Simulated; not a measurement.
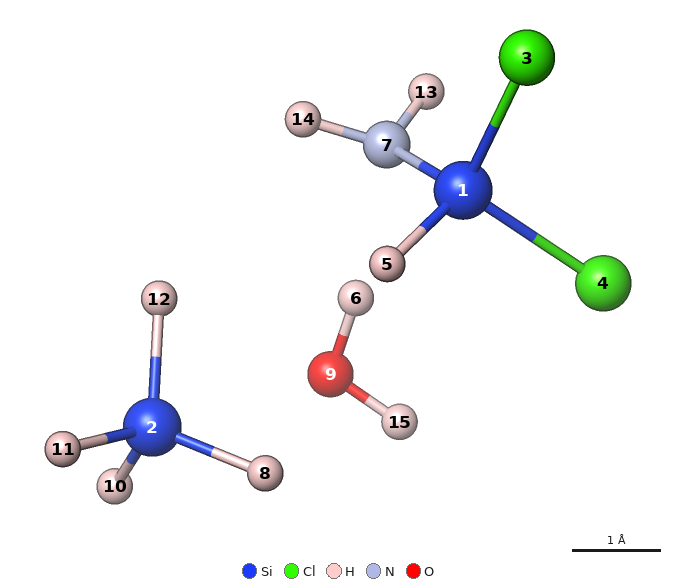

Orthographic view. Atoms fade into the background with distance from the viewer. The computed structure is the end point of a PBE0-D4/def2-TZVP optimisation.

List the bonded neighbours of every atom.

Si1: Cl3, Cl4, H5, N7
Si2: H8, H10, H11, H12
Cl3: Si1
Cl4: Si1
N7: Si1, H13, H14
O9: H6, H15
(terminal hydrogens appear only as neighbours)

Run time: the PBE0-D4/def2-TZVP run behind this took 2.7 min of wall time on one NVIDIA H100 GPU, with 5 threads of AMD EPYC 7R13. Shared host and GPU; development build.
